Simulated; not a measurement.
**Single-point calculation of SiNH₂Br₃**

System: SiNH₂Br₃.
Method: RKS r2SCAN0-d3bj/def2-SVPD.

The geometry comes from this level: PBE0-D4/def2-TZVP.

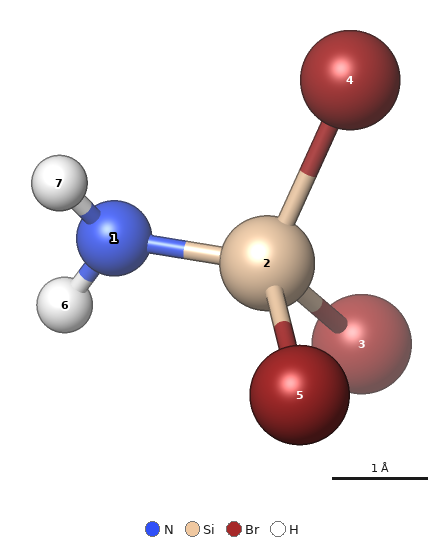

**Figure 1.** The input geometry (ball-and-stick view, seen at a tilt; atoms are numbered from 1 in the order of the input). Bond lengths as drawn: Br–Si 2.20 to 2.22 Å, H–N 1.01 Å and N–Si 1.69 Å.

**Outcome**

| quantity | value |
| --- | --- |
| outcome | refused by the program |
| hardware | 4 threads of Intel Xeon, 15 GiB of memory available, shared host |

**Diagnosis**

The input was spoiled on purpose: periodic. The program refused the input: “YAML parse error: error: line 2 column 3: crystal: missing field `lattice` (a structure is typed as `lattice` and `atoms`, a molecule's as `atoms` in Å alone, or read from a run's directory, `checkpoint`) --> <input>:2:3 | 1 | crystal: 2 | periodic: [true, true, true] | ^ crystal: missing field `lattice` (a structure …”

**Input file**
```yaml
crystal:
  periodic: [true, true, true]
  atoms:
    - {symbol: N, position_ang: [0.142483, 0.326817, 1.082039]}
    - {symbol: Si, position_ang: [-0.104374, -0.223577, -0.492560]}
    - {symbol: Br, position_ang: [0.526082, -2.330491, -0.577692]}
    - {symbol: Br, position_ang: [-2.243977, -0.000607, -0.957504]}
    - {symbol: Br, position_ang: [1.022832, 0.860586, -2.061775]}
    - {symbol: H, position_ang: [0.998374, 0.112784, 1.568360]}
    - {symbol: H, position_ang: [-0.280319, 1.186588, 1.393332]}
basis:
  gaussian: {orbitals: def2-SVPD, point_charges: [{charge: 0.50, position_ang: [5.574, -0.900, -0.564]}]}
hamiltonian: {xc: {name: r2SCAN0}, dispersion: d3bj}
```

Launch command:
```bash
dft run in.yaml --threads 4 --pin off --events-out ev --progress --plain --max-ram 11315MiB
```

**What the program printed**
```
Error: YAML parse error: error: line 2 column 3: crystal: missing field `lattice` (a structure is typed as `lattice` and `atoms`, a molecule's as `atoms` in Å alone, or read from a run's directory, `checkpoint`)
 --> <input>:2:3
  |
1 | crystal:
2 |   periodic: [true, true, true]
  |   ^ crystal: missing field `lattice` (a structure is typed as `lattice` and `atoms`, a molecule's as `atoms` in Å alone, or read from a run's directory, `checkpoint`)
3 |   atoms:
4 |     - {symbol: N, position_ang: [0.142483, 0.326817, 1.082039]}
  |
```

Time and hardware: the run behind this (7 atoms in its input) lasted 0.05 s of wall time on 4 threads of Intel Xeon Platinum 8488C. The machine was shared with other jobs. The program was a development build.
